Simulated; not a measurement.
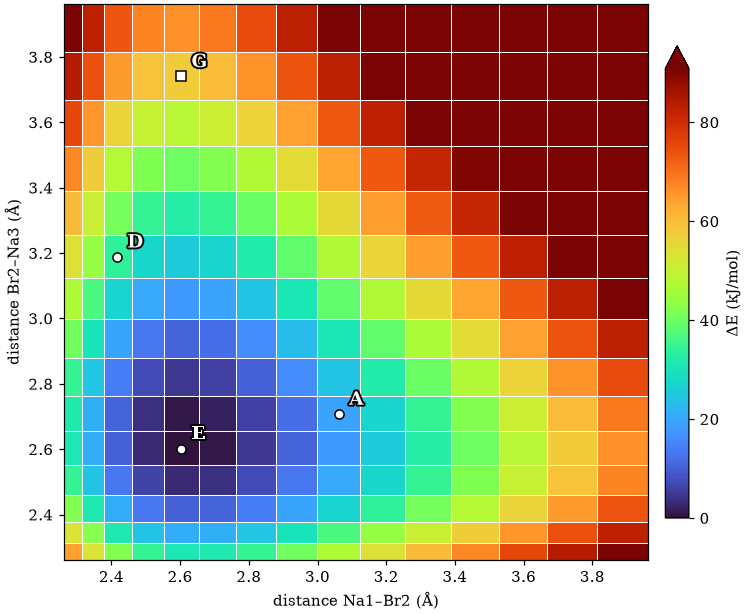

The system Na⁺ + BrNa. Coordinates scanned: (1) distance Na1–Br2; (2) distance Br2–Na3. Nothing is relaxed (the angle Na1–Br2–Na3 is fixed at 160 degrees). Grid: 15 × 15 points; 120 points were computed and 105 follow by symmetry. Energies: kJ/mol, counted from the lowest grid point. The D4 coefficients can switch as the alkali atoms part, which puts small steps into the map. The calculation used RKS B3LYP-D4/def2-TZVPD.

Drawn: one coloured cell a grid point, one colour for all values above the top of the scale, lettered points.

Is D the lowest point of the computed grid?

Answer. No. D lies 34 kJ/mol above the lowest grid point, which is at distance Na1–Br2 = 2.602 Å, distance Br2–Na3 = 2.602 Å.

Rank the lettered points by energy, lowest first.

Answer. E (0 kJ/mol), A (19 kJ/mol), D (34 kJ/mol), G (58 kJ/mol).

Cost: the run behind this (3 atoms in its input) took 13 min on one thread of Arm Neoverse V1. The host was shared, so the time is rough. The program was a development build.
